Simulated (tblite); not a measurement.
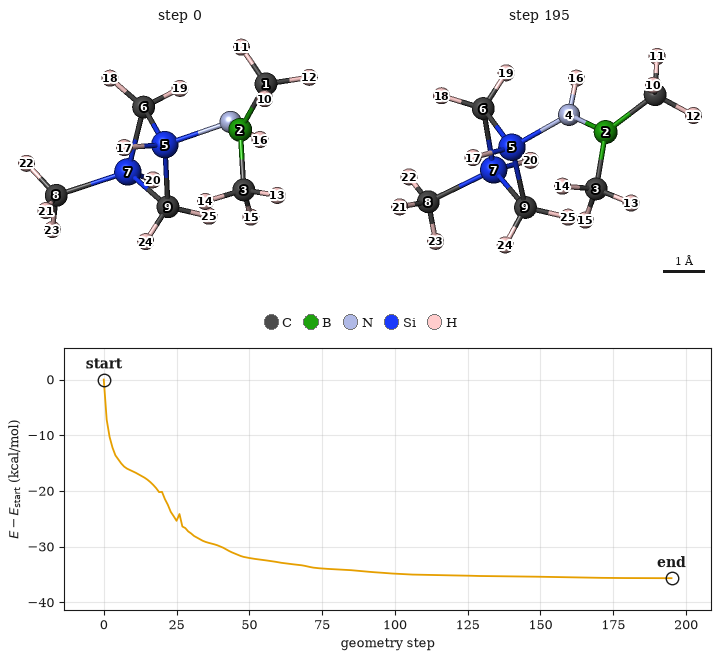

First and last geometry of a relaxation of C5H16BNSi2, with the history of the run. Style: ball-and-stick. Shown from a free direction.

All numbers below come from GFN2-xTB geometry optimisation, gas phase in tblite 0.8.0. 

What do the curves and the structures tell?

It converged. The largest move after the best rigid fit is that of H16, 1.96 Å. Largest moves by element: H 1.96 Å, C 0.92 Å, N 0.73 Å, Si 0.47 Å, B 0.15 Å. Among the contacts that change: B2–N4 1.515 → 1.402 Å, C6–Si7 1.857 → 1.917 Å, N4–Si5 1.789 → 1.741 Å, Si5–C6 1.869 → 1.915 Å. Bond angles that change, for instance: B2–N4–Si5 112.3° → 129.6°, H24–C9–H25 115.0° → 106.7°, H18–C6–H19 113.0° → 106.6°. Among other motions, torsion angles change about C1–B2 by about 45°, Si7–C8 by about 30°. After 195 geometry steps the energy has fallen by 35.7 kcal/mol. The run took 4.1 s on 1 thread of Arm Neoverse N1 (shared host).
